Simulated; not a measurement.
# HfSiH$_{3}$F$_{4}$: geometry relaxation

HfSiH$_{3}$F$_{4}$, multiplicity 2, computed with UHF/def2-SVP.

The input holds or restrains some coordinates. It belongs to a series of runs on one base structure; here: pulled along the bonds that form and break, towards end A.

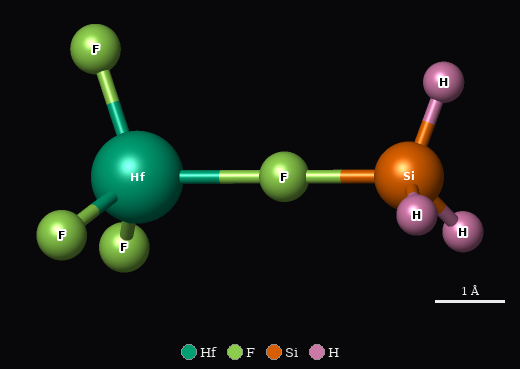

*The starting structure (ball-and-stick view, seen at a tilt). Sticks mark near contacts.*

Bond lengths as drawn: F–Hf 1.98 to 2.23 Å, F–Si 1.89 Å and H–Si 1.46 Å.

The input
```yaml
crystal:
  periodic: [false, false, false]
  atoms:
    - { symbol: Hf, position_ang: [0.0, 0.0, 0.0] }
    - { symbol: F, position_ang: [0.0, 0.0, 2.23] }
    - { symbol: F, position_ang: [1.8671, 0.0, -0.6593] }
    - { symbol: F, position_ang: [-0.9326, 1.6157, -0.6593] }
    - { symbol: F, position_ang: [-0.9326, -1.6157, -0.6593] }
    - { symbol: Si, position_ang: [0.0, 0.0, 4.12] }
    - { symbol: H, position_ang: [-0.7436, -1.1581, 4.6074] }
    - { symbol: H, position_ang: [1.3747, -0.0649, 4.6074] }
    - { symbol: H, position_ang: [-0.6311, 1.223, 4.6074] }
magnetization:
  spin_polarized: true
  initial_magnetization: 1
basis:
  gaussian: { orbitals: def2-SVP }
hamiltonian:
  xc: hf
relax:
  f_tol: 0.15
  max_steps: 25
  restrain:
    - { distance: [1, 5], at: 2.79, k: 30.0 }
    - { distance: [0, 1], at: 1.98, k: 30.0 }
output:
  orbitals: {}
```

Hardware: 4 threads of AMD EPYC (Zen 5), 16 GiB of memory available, shared host.

Run as:
```bash
dft run input.yaml --threads 4 --pin off --max-ram 5120MiB --backend cpu --events-out ev --progress --plain --runs-dir out
```

Output
```
The last accepted step is kept in [file] (removed where the run ends without a failure and the disk answers)
Engine: dft, x86_64-unknown-linux-gnu
Functional definition: HF
  exchange = exact_x
  correlation = 0
1226 factors; integrals over basis functions are off by at most 3.6e-4 eV
mean field evaluation 1: about -20012.6251 eV, gradient 4.0e1 eV
mean field evaluation 2: about -20012.6296 eV, gradient 4.0e1 eV
mean field evaluation 4: about -20019.1893 eV, gradient 2.1e0 eV
mean field evaluation 8: about -20019.3432 eV, gradient 3.4e-1 eV
mean field evaluation 16: about -20019.3629 eV, gradient 2.5e-5 eV
mean field evaluation 32: about -20018.5130 eV, gradient 1.3e1 eV
mean field evaluation 64: about -20019.4425 eV, gradient 1.0e-1 eV
mean field evaluation 96: about -20019.4202 eV, gradient 1.4e0 eV
mean field evaluation 128: about -20019.4439 eV, gradient 1.5e-1 eV
mean field evaluation 160: about -20019.4455 eV, gradient 3.3e-2 eV
mean field evaluation 192: about -20017.4888 eV, gradient 1.2e1 eV
mean field evaluation 224: about -20019.1459 eV, gradient 2.3e0 eV
mean field evaluation 256: about -20019.3343 eV, gradient 9.6e-1 eV
mean field evaluation 288: about -20019.4211 eV, gradient 4.2e-1 eV
mean field evaluation 320: about -20019.4438 eV, gradient 2.0e-2 eV
mean field evaluation 352: about -20019.4438 eV, gradient 1.1e-2 eV
mean field evaluation 384: about -20019.3780 eV, gradient 1.8e-1 eV
mean field evaluation 416: about -20018.1663 eV, gradient 9.9e-1 eV
mean field evaluation 448: about -20019.0568 eV, gradient 5.6e0 eV
mean field evaluation 480: about -20019.3629 eV, gradient 3.5e-4 eV
mean field -20019.44674029 eV, -735.7010980371 hartree, gradient 1.3e-8 eV, S^2 0.752564; 7 other end points of the search recorded, 0 dependent functions left out
the calculation of the forces begins
reference -20019.44674029 eV, -735.7010980371 hartree; 33, 32 occupied and 88, 89 virtual orbitals, 1226 factors
relax step   1: F+E_penalty+E_count = -20019.44674029 eV  Δ(F+E_penalty+E_count) = +0.000e0 eV  max|allowed force component| = 3.914e0 eV/Å  E_restraint = 13.08750000 eV  max|allowed force component, restraints' pulls added| = 3.059e1 eV/Å  Δτ_max = 0.0000 Å  (956 SCF iters, accepted)
  distance F 1 - Si 5 = 1.8900 Å
  distance Hf 0 - F 1 = 2.2300 Å
these checks for a lower state are left out or cut short: starts, cluster_reference, orbital_swaps, neighbouring_geometries, increment
1226 factors; integrals over basis functions are off by at most 4.4e-4 eV
mean field -20020.09239283 eV, -735.7248253305 hartree, gradient 3.6e-5 eV, S^2 0.760623; 1 other end points of the search recorded, 0 dependent functions left out
the calculation of the forces begins
reference -20020.09239283 eV, -735.7248253305 hartree; 33, 32 occupied and 88, 89 virtual orbitals, 1226 factors
relax step   2: F+E_penalty+E_count = -20020.09239283 eV  Δ(F+E_penalty+E_count) = -6.457e-1 eV  max|allowed force component| = 4.378e0 eV/Å  E_restraint = 4.50254080 eV  max|allowed force component, restraints' pulls added| = 2.295e1 eV/Å  Δτ_max = 0.1991 Å  (67 SCF iters, accepted)
  distance F 1 - Si 5 = 2.2475 Å
  distance Hf 0 - F 1 = 2.0565 Å
these checks for a lower state are left out or cut short: starts, cluster_reference, orbital_swaps, neighbouring_geometries, increment
1226 factors; integrals over basis functions are off by at most 4.2e-4 eV
mean field -20020.88748564 eV, -735.7540444522 hartree, gradient 2.9e-5 eV, S^2 0.763899; 0 other end points of the search recorded, 0 dependent functions left out
the calculation of the forces begins
reference -20020.88748564 eV, -735.7540444522 hartree; 33, 32 occupied and 88, 89 virtual orbitals, 1226 factors
relax step   3: F+E_penalty+E_count = -20020.88748564 eV  Δ(F+E_penalty+E_count) = -7.951e-1 eV  max|allowed force component| = 1.868e0 eV/Å  E_restraint = 0.79283482 eV  max|allowed force component, restraints' pulls added| = 6.475e0 eV/Å  Δτ_max = 0.1948 Å  (37 SCF iters, accepted)
  distance F 1 - Si 5 = 2.5859 Å
  distance Hf 0 - F 1 = 1.8742 Å
these checks for a lower state are left out or cut short: starts, cluster_reference, orbital_swaps, neighbouring_geometries, increment
1226 factors; integrals over basis functions are off by at most 4.7e-4 eV
mean field evaluation 512: about -20021.1698 eV, gradient 2.1e-2 eV
mean field -20021.17384076 eV, -735.7645678089 hartree, gradient 3.0e-5 eV, S^2 0.761251; 0 other end points of the search recorded, 0 dependent functions left out
the calculation of the forces begins
reference -20021.17384076 eV, -735.7645678089 hartree; 33, 32 occupied and 88, 89 virtual orbitals, 1226 factors
relax step   4: F+E_penalty+E_count = -20021.17384076 eV  Δ(F+E_penalty+E_count) = -2.864e-1 eV  max|allowed force component| = 1.812e0 eV/Å  E_restraint = 0.01208338 eV  max|allowed force component, restraints' pulls added| = 8.216e-1 eV/Å  Δτ_max = 0.1949 Å  (31 SCF iters, accepted)
  distance F 1 - Si 5 = 2.8049 Å
  distance Hf 0 - F 1 = 1.9558 Å
these checks for a lower state are left out or cut short: starts, cluster_reference, orbital_swaps, neighbouring_geometries, increment
1226 factors; integrals over basis functions are off by at most 4.7e-4 eV
mean field -20021.36280167 eV, -735.7715119942 hartree, gradient 3.1e-5 eV, S^2 0.754545; 0 other end points of the search recorded, 0 dependent functions left out
the calculation of the forces begins
reference -20021.36280167 eV, -735.7715119942 hartree; 33, 32 occupied and 88, 89 virtual orbitals, 1226 factors
relax step   5: F+E_penalty+E_count = -20021.36280167 eV  Δ(F+E_penalty+E_count) = -1.890e-1 eV  max|allowed force component| = 1.792e0 eV/Å  E_restraint = 0.02599584 eV  max|allowed force component, restraints' pulls added| = 4.881e-1 eV/Å  Δτ_max = 0.1949 Å  (32 SCF iters, accepted)
  distance F 1 - Si 5 = 2.8267 Å
  distance Hf 0 - F 1 = 1.9604 Å
these checks for a lower state are left out or cut short: starts, cluster_reference, orbital_swaps, neighbouring_geometries, increment
1226 factors; integrals over basis functions are off by at most 4.7e-4 eV
mean field -20021.37696082 eV, -735.7720323332 hartree, gradient 4.4e-5 eV, S^2 0.754552; 0 other end points of the search recorded, 0 dependent functions left out
the calculation of the forces begins
reference -20021.37696082 eV, -735.7720323332 hartree; 33, 32 occupied and 88, 89 virtual orbitals, 1226 factors
relax step   6: F+E_penalty+E_count = -20021.37696082 eV  Δ(F+E_penalty+E_count) = -1.416e-2 eV  max|allowed force component| = 1.543e0 eV/Å  E_restraint = 0.02163202 eV  max|allowed force component, restraints' pulls added| = 8.465e-2 eV/Å  Δτ_max = 0.0165 Å  (27 SCF iters, accepted)
  distance F 1 - Si 5 = 2.8152 Å
  distance Hf 0 - F 1 = 1.9516 Å
```

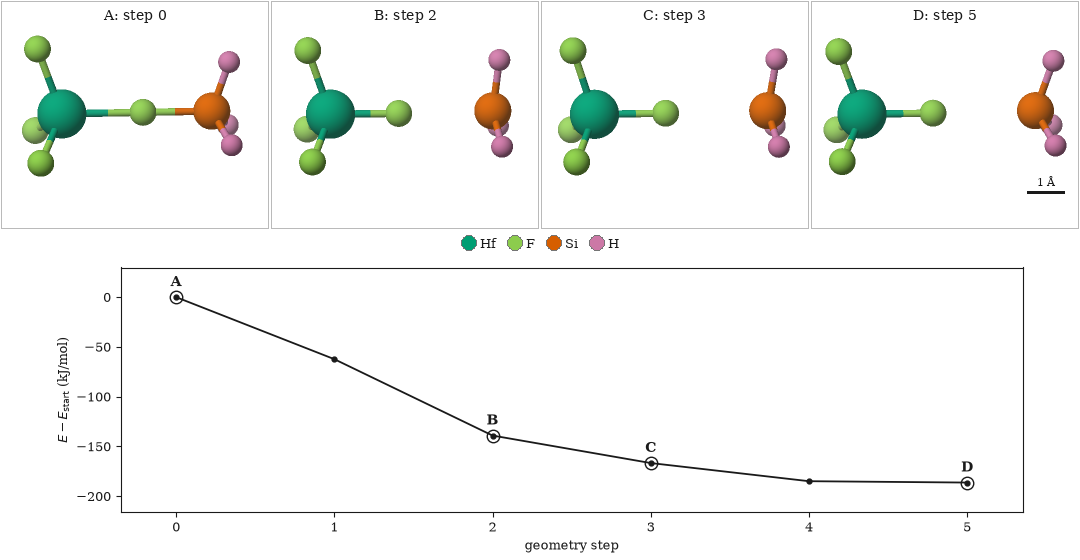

*Frames of the restrained relaxation (ball-and-stick view, seen at a tilt) above the curves, on which the letters mark them (the first geometry is step 0 here and step 1 in the log).*

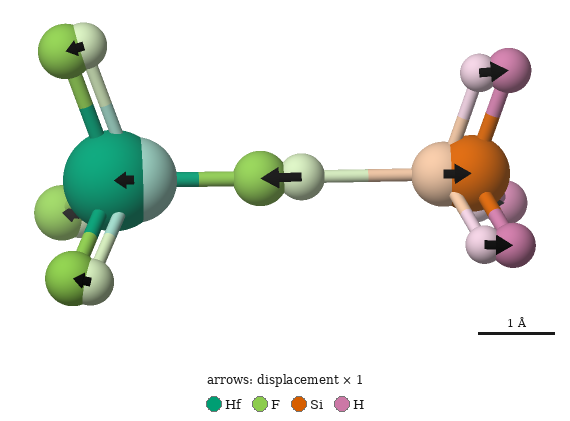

*Start (faint) and end (solid) with the displacements as black arrows, at true length (ball-and-stick view, seen at a tilt). The two geometries are laid on each other by the best rigid fit.*

The energy falls by 186.2 kJ/mol in 5 geometry steps. Largest force component: 3.9 eV/Å at the start, 1.5 eV/Å at the end. F2 moves most after the best rigid fit: 0.55 Å. Largest moves by element: F 0.55 Å, H 0.39 Å, Si 0.38 Å, Hf 0.27 Å. Among the contacts that change: F2–Si6 1.890 → 2.815 Å, Hf1–F2 2.230 → 1.952 Å, Hf1–F3 1.980 → 1.908 Å, Si6–H7 1.460 → 1.486 Å. Bonds break: F2–Si6 (1.89 → 2.82 Å). (Atoms are counted from 1 in the order of the input.)

```
1226 factors; integrals over basis functions are off by at most 4.7e-4 eV
mean field -20021.37696082 eV, -735.7720323332 hartree, gradient 4.4e-5 eV, S^2 0.754552; 1 other end points of the search recorded, 0 dependent functions left out
the calculation of the forces begins
reference -20021.37696082 eV, -735.7720323332 hartree; 33, 32 occupied and 88, 89 virtual orbitals, 1226 factors
Total energy: -20021.37696082 eV, -735.7720323332 hartree
Atom 0 at    -0.004063     0.000016    -0.270074 Å, force     0.024192     0.000054     0.913077 eV/Å
Atom 1 at    -0.012432     0.000070     1.681501 Å, force     0.006143     0.000017    -1.542719 eV/Å
Atom 2 at     1.796574     0.000109    -0.900582 Å, force    -0.038761     0.000029     0.006076 eV/Å
Atom 3 at    -0.894333     1.568298    -0.892989 Å, force     0.000270    -0.043853    -0.018307 eV/Å
Atom 4 at    -0.894149    -1.568396    -0.892926 Å, force     0.000326     0.043808    -0.018296 eV/Å
Atom 5 at     0.005019    -0.000043     4.496649 Å, force     0.010900    -0.000065     0.671402 eV/Å
Atom 6 at    -0.755359    -1.178581     4.986125 Å, force    -0.004542    -0.007069    -0.006154 eV/Å
Atom 7 at     1.401335    -0.066264     4.999863 Å, force     0.005170    -0.000287     0.000762 eV/Å
Atom 8 at    -0.640691     1.244792     4.986733 Å, force    -0.003697     0.007367    -0.005842 eV/Å
Dipole moment:    -0.007676    -0.000002    -0.287177 e Å
```

Trajectory as extended XYZ (Å, eV, eV/Å), 6 frames, from step=1 to step=6
```
9
Properties=species:S:1:pos:R:3:forces:R:3 step=1 energy=-20019.44674
Hf    0.0000    0.0000    0.0000   -0.8442  -0.0005  -1.4984
F     0.0000    0.0000    2.2300   -0.2784   0.0007   3.9138
F     1.8671    0.0000   -0.6593    0.2555   0.0001  -0.1200
F    -0.9326    1.6157   -0.6593    0.4295   0.2877   0.5923
F    -0.9326   -1.6157   -0.6593    0.4296  -0.2876   0.5923
Si    0.0000    0.0000    4.1200    0.0206  -0.0011  -1.7862
H    -0.7436   -1.1581    4.6074   -0.1686  -0.2573  -0.5645
H     1.3747   -0.0649    4.6074    0.3000  -0.0146  -0.5646
H    -0.6311    1.2230    4.6074   -0.1440   0.2725  -0.5648
9
Properties=species:S:1:pos:R:3:forces:R:3 step=2 energy=-20020.09239
Hf   -0.0205    0.0000   -0.0243    0.7061   0.0005   0.5732
F    -0.0217    0.0000    2.0321   -0.0215   0.0000  -4.3781
F     1.8662    0.0000   -0.6646   -2.3667   0.0000   0.7836
F    -0.9101    1.6531   -0.6203    0.8292  -1.7345   0.5351
F    -0.9101   -1.6531   -0.6203    0.8292   1.7341   0.5350
Si   -0.0010    0.0000    4.2795    0.0380   0.0001   1.1905
H    -0.7678   -1.1954    4.6048   -0.1786  -0.2724   0.2512
H     1.4186   -0.0670    4.6029    0.3165  -0.0153   0.2581
H    -0.6517    1.2624    4.6046   -0.1520   0.2875   0.2515
9
Properties=species:S:1:pos:R:3:forces:R:3 step=3 energy=-20020.88749
Hf   -0.0073    0.0000   -0.0367   -0.0125   0.0000  -1.8683
F    -0.0244    0.0001    1.8373    0.0137   0.0000   0.2236
F     1.8223    0.0000   -0.6500   -0.5998   0.0000   0.2085
F    -0.8950    1.6204   -0.6116    0.2923  -0.6659   0.1560
F    -0.8950   -1.6204   -0.6116    0.2925   0.6659   0.1561
Si    0.0016    0.0000    4.4231   -0.0488   0.0004   0.3523
H    -0.7748   -1.2063    4.6151   -0.2484  -0.3956   0.2521
H     1.4323   -0.0677    4.6137    0.5220  -0.0246   0.2670
H    -0.6577    1.2740    4.6150   -0.2110   0.4197   0.2528
9
Properties=species:S:1:pos:R:3:forces:R:3 step=4 energy=-20021.17384
Hf   -0.0093    0.0000   -0.2028    0.2989   0.0002   1.3339
F    -0.0161    0.0001    1.7531   -0.0017   0.0000  -1.8124
F     1.8190    0.0000   -0.7813   -0.3191   0.0000  -0.0002
F    -0.9009    1.5900   -0.7717    0.0073  -0.0933  -0.1010
F    -0.9008   -1.5900   -0.7717    0.0073   0.0931  -0.1010
Si    0.0034    0.0000    4.5579    0.0053   0.0001  -0.3743
H    -0.7798   -1.2173    4.8013   -0.0354  -0.0563   0.3494
H     1.4479   -0.0684    4.8079    0.0672  -0.0032   0.3560
H    -0.6615    1.2856    4.8016   -0.0298   0.0593   0.3497
9
Properties=species:S:1:pos:R:3:forces:R:3 step=5 energy=-20021.36280
Hf   -0.0091    0.0000   -0.2855    0.2902   0.0002   1.0771
F    -0.0141    0.0001    1.6749   -0.0032   0.0000  -1.7917
F     1.8099    0.0001   -0.8995   -0.4038   0.0000   0.0936
F    -0.8974    1.5818   -0.8889    0.0549  -0.1753  -0.0075
F    -0.8973   -1.5819   -0.8889    0.0548   0.1751  -0.0075
Si    0.0034    0.0000    4.5015    0.0381  -0.0001   0.8350
H    -0.7635   -1.1924    4.9899    0.1356   0.2180  -0.0640
H     1.4175   -0.0670    5.0004   -0.2815   0.0131  -0.0708
H    -0.6475    1.2593    4.9903    0.1149  -0.2311  -0.0644
9
Properties=species:S:1:pos:R:3:forces:R:3 step=6 energy=-20021.37696
Hf   -0.0041    0.0000   -0.2701    0.0242   0.0001   0.9131
F    -0.0124    0.0001    1.6815    0.0061   0.0000  -1.5427
F     1.7966    0.0001   -0.9006   -0.0388   0.0000   0.0061
F    -0.8943    1.5683   -0.8930    0.0003  -0.0439  -0.0183
F    -0.8941   -1.5684   -0.8929    0.0003   0.0438  -0.0183
Si    0.0050    0.0000    4.4966    0.0109  -0.0001   0.6714
H    -0.7554   -1.1786    4.9861   -0.0045  -0.0071  -0.0062
H     1.4013   -0.0663    4.9999    0.0052  -0.0003   0.0008
H    -0.6407    1.2448    4.9867   -0.0037   0.0074  -0.0058
```

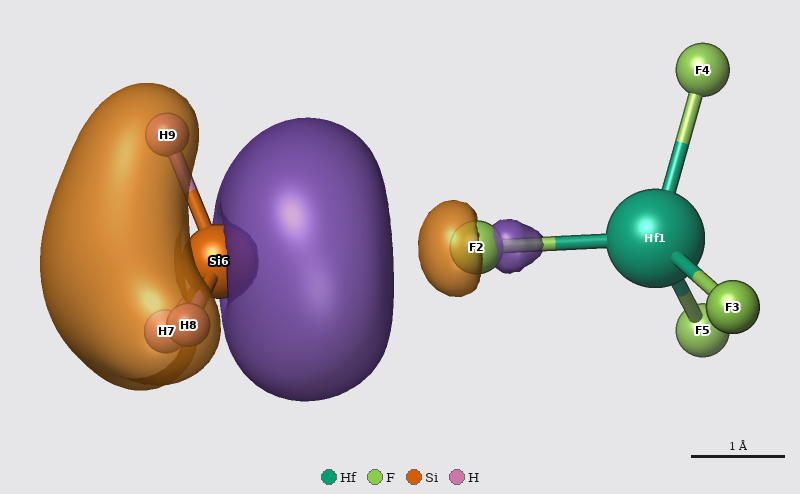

*One frontier orbital at ±0.1 Å⁻³ᐟ² (orange and purple are the two phases), seen at a tilt.*

The HOMO (α), at −8.42 eV. It lies mainly on Si6 (75 %).

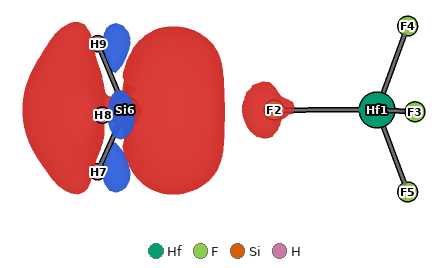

*Isosurfaces of the spin density (α minus β) at +0.01 (red) and −0.01 e/Å³ (blue), seen face on.*

The unpaired spin (1 electron) lies mostly on Si6 (about 0.8), in electrons by Hirshfeld's partition.

Key numbers

```json
{"quantity": "outcome", "value": "converged under the restraints of the input"}
{"quantity": "total energy", "value": "−20021.3770 eV"}
{"quantity": "mean-field energy", "value": "−20021.3770 eV"}
{"quantity": "⟨S²⟩", "value": "0.755"}
{"quantity": "largest force (length of the vector) at the end, held atoms and coordinates included", "value": "1.543 eV/Å"}
{"quantity": "wall time", "value": "13 s (CPU time 47 s)"}
{"quantity": "peak memory", "value": "0.41 GiB"}
```
